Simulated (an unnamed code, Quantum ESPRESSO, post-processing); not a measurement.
# honeycomb BeS, 1 layer: capacitance across a vacuum gap, part 3 of 4

How does the Fermi level of honeycomb BeS, 1 layer move as charge is added against a counter-electrode?

Quantum ESPRESSO 7.5; plane-wave DFT, PBE, GBRV ultrasoft pseudopotentials; geometry by the unnamed code with PAW datasets.

So far: The starting structure; Geometry from the unnamed code; Self-consistent run: charge -0.0311 e a cell; Self-consistent run: charge -0.0156 e a cell.

### Step 5. Ground state

Input file q2.in:

```
&control
  prefix = 'q2'
  outdir = './out'
  pseudo_dir = './pseudo'
  calculation = 'scf'
  tprnfor = .true.
/
&system
  ibrav = 0
  nat = 2
  ntyp = 2
  ecutwfc = 40
  ecutrho = 200
  occupations = 'smearing'
  smearing = 'fd'
  degauss = 0.004
  assume_isolated = 'esm'
  esm_bc = 'bc3'
  tot_charge = 0.0
/
&electrons
  conv_thr = 1e-08
  mixing_beta = 0.4
  electron_maxstep = 120
  mixing_mode = 'local-TF'
  startingpot = 'file'
/
ATOMIC_SPECIES
  S   32.0600  s_pbe_v1.4.uspp.F.UPF
  Be  9.0122  be_pbe_v1.4.uspp.F.UPF
CELL_PARAMETERS angstrom
  3.45435483849981 0.00000000000000 -0.00000000000000
  -1.72717741924991 2.99155904382653 0.00000000000000
  -0.00000000000000 -0.00000000000000 16.00000000000000
ATOMIC_POSITIONS crystal
  S   0.666666666667 0.333333333333 0.062499516073
  Be  0.333333333333 0.666666666667 0.062500483927
K_POINTS automatic
  30 30 1 0 0 0
```

The run is started by

```bash
$ cp -r out/q1.save out/q2.save
$ OMP_NUM_THREADS=1 mpirun -n 2 pw.x -nk 2 -in q2.in > q2.out
```

Output:

```text
[banner, memory and clock lines left out]
Program PWSCF v.7.5 starts
[...]
Message from routine setup:
[...]
number of electrons       =        10.00
     number of Kohn-Sham states=            9
     kinetic-energy cutoff     =      40.0000  Ry
     charge density cutoff     =     200.0000  Ry
[...]
number of k points=    91  Fermi-Dirac smearing, width (Ry)=  0.0040
[...]
Dense  grid:    53315 G-vectors     FFT dimensions: (  30,  30, 144)
[...]
The initial density is read from file :
[...]
negative rho (up, down):  7.298E-05 0.000E+00
     Starting wfcs are    9 randomized atomic wfcs
[...]
negative rho (up, down):  1.662E-04 0.000E+00
[...]
estimated scf accuracy    <       0.00073915 Ry
[...]
negative rho (up, down):  3.046E-04 0.000E+00
[...]
estimated scf accuracy    <       0.00050620 Ry
[...]
negative rho (up, down):  3.509E-04 0.000E+00
[...]
estimated scf accuracy    <       0.00014997 Ry
[...]
negative rho (up, down):  1.242E-04 0.000E+00
[...]
estimated scf accuracy    <       0.00002995 Ry
[...]
negative rho (up, down):  2.889E-05 0.000E+00
[...]
estimated scf accuracy    <       0.00001453 Ry
[...]
negative rho (up, down):  4.040E-06 0.000E+00
[...]
estimated scf accuracy    <       0.00000575 Ry
[...]
negative rho (up, down):  6.112E-06 0.000E+00
[...]
estimated scf accuracy    <       0.00000428 Ry
[...]
negative rho (up, down):  5.890E-06 0.000E+00
[...]
estimated scf accuracy    <       0.00000259 Ry
[...]
negative rho (up, down):  4.799E-05 0.000E+00
[...]
estimated scf accuracy    <       0.00000042 Ry
[...]
negative rho (up, down):  3.340E-05 0.000E+00
[...]
estimated scf accuracy    <       0.00000039 Ry
[...]
negative rho (up, down):  6.900E-05 0.000E+00
[...]
estimated scf accuracy    <       0.00000012 Ry
[...]
negative rho (up, down):  6.816E-05 0.000E+00
[...]
estimated scf accuracy    <       0.00000004 Ry
[...]
negative rho (up, down):  7.040E-05 0.000E+00
[...]
estimated scf accuracy    <       0.00000010 Ry
[...]
negative rho (up, down):  7.619E-05 0.000E+00
[...]
the Fermi energy is    -4.5351 ev
!    total energy              =     -52.47151238 Ry
     estimated scf accuracy    <          2.6E-09 Ry
     smearing contrib. (-TS)   =      -0.00000000 Ry
     internal energy E=F+TS    =     -52.47151238 Ry
[...]
one-electron contribution =    -879.88956529 Ry
     hartree contribution      =     435.38582420 Ry
     xc contribution           =     -13.51157775 Ry
     ewald contribution        =     405.54380645 Ry
     convergence has been achieved in  14 iterations
     negative rho (up, down):  7.619E-05 0.000E+00
[...]
Total force =     0.000132     Total SCF correction =     0.000089
[...]
```

Numbers from this step:

* Fermi energy: -4.535 eV
* vacuum line at the lower end of the cell, over the Fermi level: 4.535 eV
* slope of the potential above: -7.51e-6 eV/Å
* vacuum line at the upper end of the cell, over the Fermi level: 4.535 eV

The run needed 14 iterations to bring the estimated error under 1e-08 Ry.

### Step 6. Ground state: charge 0.0156 e

q3.in, as its differences from the input of step 5:

```diff
@@ -1,3 +1,3 @@
 &control
-  prefix = 'q2'
+  prefix = 'q3'
   outdir = './out'
@@ -18,3 +18,3 @@
   esm_bc = 'bc3'
-  tot_charge = 0.0
+  tot_charge = 0.0156
 /
```

The run is started by

```bash
$ cp -r out/q2.save out/q3.save
$ OMP_NUM_THREADS=1 mpirun -n 2 pw.x -nk 2 -in q3.in > q3.out
```

Output:

```text
[banner, memory and clock lines left out]
Program PWSCF v.7.5 starts
[...]
Message from routine setup:
[...]
number of electrons       =         9.98
     number of Kohn-Sham states=            9
     kinetic-energy cutoff     =      40.0000  Ry
     charge density cutoff     =     200.0000  Ry
[...]
number of k points=    91  Fermi-Dirac smearing, width (Ry)=  0.0040
[...]
Dense  grid:    53315 G-vectors     FFT dimensions: (  30,  30, 144)
[...]
The initial density is read from file :
[...]
negative rho (up, down):  7.607E-05 0.000E+00
     Starting wfcs are    9 randomized atomic wfcs
[...]
negative rho (up, down):  1.932E-04 0.000E+00
[...]
estimated scf accuracy    <       0.00060341 Ry
[...]
negative rho (up, down):  3.274E-04 0.000E+00
[...]
estimated scf accuracy    <       0.00046715 Ry
[...]
negative rho (up, down):  4.327E-04 0.000E+00
[...]
estimated scf accuracy    <       0.00018016 Ry
[...]
negative rho (up, down):  9.260E-05 0.000E+00
[...]
estimated scf accuracy    <       0.00002176 Ry
[...]
negative rho (up, down):  2.948E-05 0.000E+00
[...]
estimated scf accuracy    <       0.00001035 Ry
[...]
negative rho (up, down):  2.731E-06 0.000E+00
[...]
estimated scf accuracy    <       0.00000308 Ry
[...]
negative rho (up, down):  1.046E-05 0.000E+00
[...]
estimated scf accuracy    <       0.00000195 Ry
[...]
negative rho (up, down):  4.732E-05 0.000E+00
[...]
estimated scf accuracy    <       0.00000156 Ry
[...]
negative rho (up, down):  5.664E-05 0.000E+00
[...]
estimated scf accuracy    <       0.00000071 Ry
[...]
negative rho (up, down):  7.416E-05 0.000E+00
[...]
estimated scf accuracy    <       0.00000008 Ry
[...]
negative rho (up, down):  7.088E-05 0.000E+00
[...]
estimated scf accuracy    <       0.00000003 Ry
[...]
negative rho (up, down):  7.241E-05 0.000E+00
[...]
estimated scf accuracy    <       0.00000002 Ry
[...]
negative rho (up, down):  7.791E-05 0.000E+00
[...]
the Fermi energy is    -7.9148 ev
!    total energy              =     -52.46339903 Ry
     estimated scf accuracy    <          2.9E-09 Ry
     smearing contrib. (-TS)   =      -0.00022174 Ry
     internal energy E=F+TS    =     -52.46317729 Ry
[...]
one-electron contribution =    -878.73895270 Ry
     hartree contribution      =     434.23461446 Ry
     xc contribution           =     -13.50264550 Ry
     ewald contribution        =     405.54380645 Ry
     convergence has been achieved in  13 iterations
     negative rho (up, down):  7.791E-05 0.000E+00
[...]
Total force =     0.001518     Total SCF correction =     0.000212
[...]
```

Read from the output:

* Fermi energy: -7.915 eV
* vacuum line at the lower end of the cell, over the Fermi level: 6.343 eV
* slope of the potential above: 0.2723 eV/Å
* vacuum line at the upper end of the cell, over the Fermi level: 7.914 eV

The electrode's potential over the Fermi level goes from 4.535 to 7.914 eV, the far face's from 4.535 to 6.343 eV. The neutral sheet has a gap, in which the smearing places the Fermi level.

### Step 7. SCF with pw.x: charge 0.0311 e

q4.in, as its differences from the input of step 6:

```diff
@@ -1,3 +1,3 @@
 &control
-  prefix = 'q3'
+  prefix = 'q4'
   outdir = './out'
@@ -18,3 +18,3 @@
   esm_bc = 'bc3'
-  tot_charge = 0.0156
+  tot_charge = 0.0311
 /
```

The run is started by

```bash
$ cp -r out/q3.save out/q4.save
$ OMP_NUM_THREADS=1 mpirun -n 2 pw.x -nk 2 -in q4.in > q4.out
```

Output:

```text
[banner, memory and clock lines left out]
Program PWSCF v.7.5 starts
[...]
Message from routine setup:
[...]
number of electrons       =         9.97
     number of Kohn-Sham states=            9
     kinetic-energy cutoff     =      40.0000  Ry
     charge density cutoff     =     200.0000  Ry
[...]
number of k points=    91  Fermi-Dirac smearing, width (Ry)=  0.0040
[...]
Dense  grid:    53315 G-vectors     FFT dimensions: (  30,  30, 144)
[...]
The initial density is read from file :
[...]
negative rho (up, down):  7.779E-05 0.000E+00
     Starting wfcs are    9 randomized atomic wfcs
[...]
negative rho (up, down):  1.883E-04 0.000E+00
[...]
estimated scf accuracy    <       0.00054801 Ry
[...]
negative rho (up, down):  3.046E-04 0.000E+00
[...]
estimated scf accuracy    <       0.00044133 Ry
[...]
negative rho (up, down):  3.945E-04 0.000E+00
[...]
estimated scf accuracy    <       0.00018808 Ry
[...]
negative rho (up, down):  1.131E-04 0.000E+00
[...]
estimated scf accuracy    <       0.00002037 Ry
[...]
negative rho (up, down):  2.190E-05 0.000E+00
[...]
estimated scf accuracy    <       0.00000600 Ry
[...]
negative rho (up, down):  5.196E-06 0.000E+00
[...]
estimated scf accuracy    <       0.00000412 Ry
[...]
negative rho (up, down):  7.821E-06 0.000E+00
[...]
estimated scf accuracy    <       0.00000147 Ry
[...]
negative rho (up, down):  2.279E-05 0.000E+00
[...]
estimated scf accuracy    <       0.00000085 Ry
[...]
negative rho (up, down):  5.707E-05 0.000E+00
[...]
estimated scf accuracy    <       0.00000053 Ry
[...]
negative rho (up, down):  5.487E-05 0.000E+00
[...]
estimated scf accuracy    <       0.00000091 Ry
[...]
negative rho (up, down):  7.238E-05 0.000E+00
[...]
estimated scf accuracy    <       0.00000002 Ry
[...]
negative rho (up, down):  7.163E-05 0.000E+00
[...]
estimated scf accuracy    <       0.00000001 Ry
[...]
negative rho (up, down):  7.545E-05 0.000E+00
[...]
estimated scf accuracy    <       0.00000002 Ry
[...]
negative rho (up, down):  7.951E-05 0.000E+00
[...]
the Fermi energy is    -9.5148 ev
!    total energy              =     -52.45346958 Ry
     estimated scf accuracy    <          3.0E-09 Ry
     smearing contrib. (-TS)   =      -0.00035940 Ry
     internal energy E=F+TS    =     -52.45311019 Ry
[...]
one-electron contribution =    -877.58986237 Ry
     hartree contribution      =     433.08660777 Ry
     xc contribution           =     -13.49366204 Ry
     ewald contribution        =     405.54380645 Ry
     convergence has been achieved in  14 iterations
     negative rho (up, down):  7.951E-05 0.000E+00
[...]
Total force =     0.002944     Total SCF correction =     0.000155
[...]
```

Read from the output:

| Quantity | Value |
| --- | --- |
| Fermi energy | -9.515 eV |
| vacuum line at the lower end of the cell, over the Fermi level | 6.371 eV |
| slope of the potential above | 0.5429 eV/Å |
| vacuum line at the upper end of the cell, over the Fermi level | 9.514 eV |

The electrode's potential over the Fermi level goes from 7.914 to 9.514 eV, the far face's from 6.343 to 6.371 eV.

### Step 8. Self-consistent run: charge 0.0622 e

q5.in, as its differences from the input of step 7:

```diff
@@ -1,3 +1,3 @@
 &control
-  prefix = 'q4'
+  prefix = 'q5'
   outdir = './out'
@@ -18,3 +18,3 @@
   esm_bc = 'bc3'
-  tot_charge = 0.0311
+  tot_charge = 0.0622
 /
```

The run is started by

```bash
$ cp -r out/q4.save out/q5.save
$ OMP_NUM_THREADS=1 mpirun -n 2 pw.x -nk 2 -in q5.in > q5.out
```

Output:

```text
[banner, memory and clock lines left out]
Program PWSCF v.7.5 starts
[...]
Message from routine setup:
[...]
number of electrons       =         9.94
     number of Kohn-Sham states=            9
     kinetic-energy cutoff     =      40.0000  Ry
     charge density cutoff     =     200.0000  Ry
[...]
number of k points=    91  Fermi-Dirac smearing, width (Ry)=  0.0040
[...]
Dense  grid:    53315 G-vectors     FFT dimensions: (  30,  30, 144)
[...]
The initial density is read from file :
[...]
negative rho (up, down):  7.926E-05 0.000E+00
     Starting wfcs are    9 randomized atomic wfcs
[...]
negative rho (up, down):  2.524E-04 0.000E+00
[...]
estimated scf accuracy    <       0.00216495 Ry
[...]
negative rho (up, down):  1.133E-03 0.000E+00
[...]
estimated scf accuracy    <       0.00169910 Ry
[...]
negative rho (up, down):  8.103E-04 0.000E+00
[...]
estimated scf accuracy    <       0.00011997 Ry
[...]
negative rho (up, down):  2.422E-04 0.000E+00
[...]
estimated scf accuracy    <       0.00008514 Ry
[...]
negative rho (up, down):  1.285E-04 0.000E+00
[...]
estimated scf accuracy    <       0.00015873 Ry
[...]
negative rho (up, down):  3.684E-05 0.000E+00
[...]
estimated scf accuracy    <       0.00002656 Ry
[...]
negative rho (up, down):  4.575E-05 0.000E+00
[...]
estimated scf accuracy    <       0.00000749 Ry
[...]
negative rho (up, down):  3.182E-05 0.000E+00
[...]
estimated scf accuracy    <       0.00000574 Ry
[...]
negative rho (up, down):  6.962E-05 0.000E+00
[...]
estimated scf accuracy    <       0.00000522 Ry
[...]
negative rho (up, down):  1.819E-04 0.000E+00
[...]
estimated scf accuracy    <       0.00000281 Ry
[...]
negative rho (up, down):  1.230E-04 0.000E+00
[...]
estimated scf accuracy    <       0.00000712 Ry
[...]
negative rho (up, down):  7.844E-05 0.000E+00
[...]
estimated scf accuracy    <       0.00000246 Ry
[...]
negative rho (up, down):  6.573E-05 0.000E+00
[...]
estimated scf accuracy    <       0.00000012 Ry
[...]
negative rho (up, down):  6.225E-05 0.000E+00
[...]
estimated scf accuracy    <       0.00000005 Ry
[...]
negative rho (up, down):  6.974E-05 0.000E+00
[...]
estimated scf accuracy    <       0.00000030 Ry
[...]
negative rho (up, down):  7.879E-05 0.000E+00
[...]
estimated scf accuracy    <       0.00000010 Ry
[...]
negative rho (up, down):  8.217E-05 0.000E+00
[...]
the Fermi energy is   -12.7070 ev
!    total energy              =     -52.42807078 Ry
     estimated scf accuracy    <          4.2E-09 Ry
     smearing contrib. (-TS)   =      -0.00056001 Ry
     internal energy E=F+TS    =     -52.42751077 Ry
[...]
one-electron contribution =    -875.26969321 Ry
     hartree contribution      =     430.77367762 Ry
     xc contribution           =     -13.47530163 Ry
     ewald contribution        =     405.54380645 Ry
     convergence has been achieved in  17 iterations
     negative rho (up, down):  8.217E-05 0.000E+00
[...]
Total force =     0.005791     Total SCF correction =     0.000126
[...]
```

Numbers from this step:

| Item | Value |
| --- | --- |
| Fermi energy | -12.71 eV |
| vacuum line at the lower end of the cell, over the Fermi level | 6.388 eV |
| slope of the potential above | 1.086 eV/Å |
| vacuum line at the upper end of the cell, over the Fermi level | 12.70 eV |

The electrode's potential over the Fermi level goes from 9.514 to 12.705 eV, the far face's from 6.371 to 6.388 eV.

Gauss's law asks for a slope of 180.95 q/A = 1.089 eV/Å in the gap; the run gives 1.086.

Each curve counts from the Fermi level of its own run.

The runs together. Table of potential energy by z:

```csv
z (Å),potential at 0 e (eV),potential at 0.0156 e (eV),potential at 0.0311 e (eV),potential at 0.0622 e (eV)
-8,4.53,6.34,6.37,6.39
-7,4.54,6.34,6.37,6.39
-6,4.53,6.34,6.37,6.39
-5,4.53,6.34,6.37,6.39
-4,4.53,6.34,6.37,6.39
-3,4.53,6.34,6.37,6.39
-2,4.53,6.34,6.36,6.38
-1,4.39,6.20,6.22,6.24
0,1.64,3.44,3.46,3.47
1,-15.8,-14.0,-14.0,-13.9
2,1.64,3.48,3.54,3.64
3,4.39,6.42,6.67,7.16
4,4.53,6.82,7.33,8.35
5,4.53,7.10,7.88,9.44
6,4.54,7.37,8.43,10.5
7,4.54,7.64,8.97,11.6
```

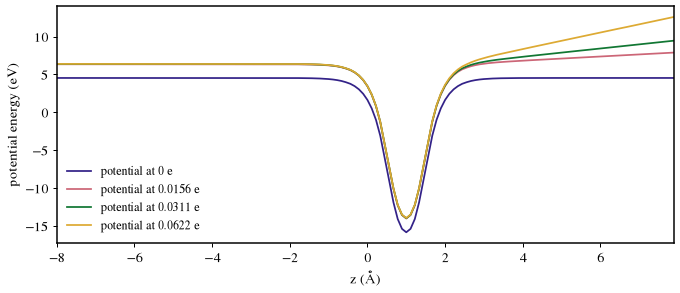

Potential energy against z.

### Step 9. Potential against charge, and the capacitance

Table of electrode's potential less the Fermi level by charge of the slab:

```csv
charge of the slab (1e13 e/cm²),electrode's potential less the Fermi level (eV)
0.00,4.54
1.51,7.91
3.01,9.51
6.02,12.7
```

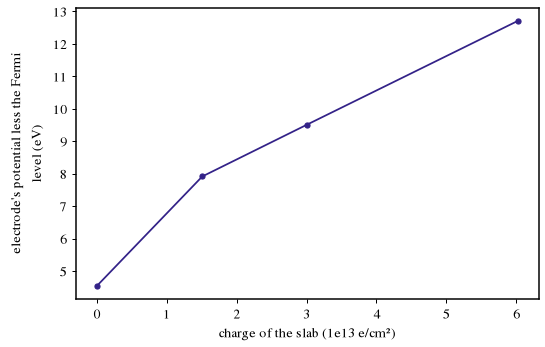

Electrode's potential less the Fermi level against charge of the slab.

Slopes between neighbouring charges; a slope that includes zero charge spans the gap. Differential capacitance against charge of the slab:

```csv
charge of the slab (1e13 e/cm²),differential capacitance (μF/cm²)
0.75,0.716
2.26,1.50
4.51,1.51
```

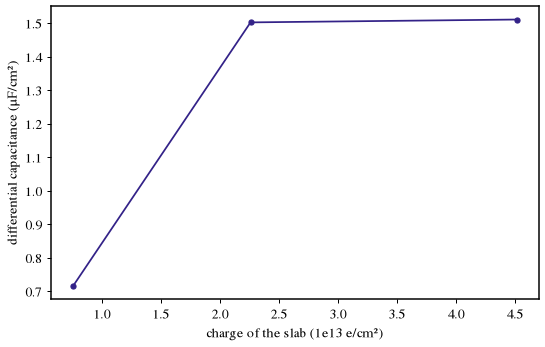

Differential capacitance against charge of the slab.

(Continued in part 4 of 4.)

[Logs are printed without paths, hosts, clocks, repeated set-up lines and the standing remarks that a program may print on its own settings, such as how far it seeks lower states.]

[Hosts, paths, dates, database ids (printed as entryN), source tags and the programs' standing remarks are cut or masked in the printed files.]

[Maps of the electrostatic potential energy from the unnamed code leave out the sawtooth potential of an applied field or a dipole correction, so their vacuum need not be flat; planar profiles and work functions include it.]
